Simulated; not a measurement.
# Work function of Y/Be(0001)

A slab of Y/Be(0001) between vacuum on both sides (PBE, 8 × 8 k-points in the plane). The curve is the electrostatic potential energy of an electron, averaged over planes parallel to the surface; zero is the Fermi level.

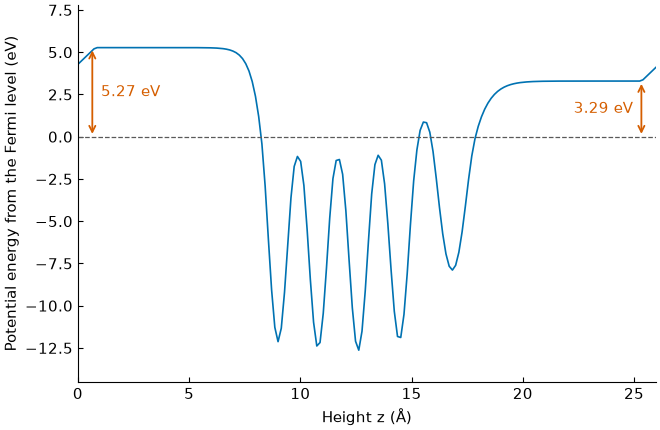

Away from the slab the potential is flat, and its height above the Fermi level is the work function: 3.29 eV on the upper face and 5.27 eV on the lower one. The difference of 1.98 eV is the step that the slab's dipole makes between its two sides. The kink at the cell's edge is the counter-step of the dipole correction. There is one Y atom to 18.2 Å² of surface. Y sits on the upper face alone, in fcc hollows; whether it would rather sit elsewhere isn't told here. The lower face is bare. Near the atoms the curve depends on how their cores are smoothed; only its flat parts count here. With so few layers the work function can still change by about a tenth of an eV as the slab grows.

Unless a measurement is named, the values are calculated.

Run time: 4.9 min on 4 threads of Arm Neoverse N1, shared host (relaxation of atoms and DOS, PBE, YBe16, 17 atoms, k-mesh 8×8×1, cutoff 420 eV).
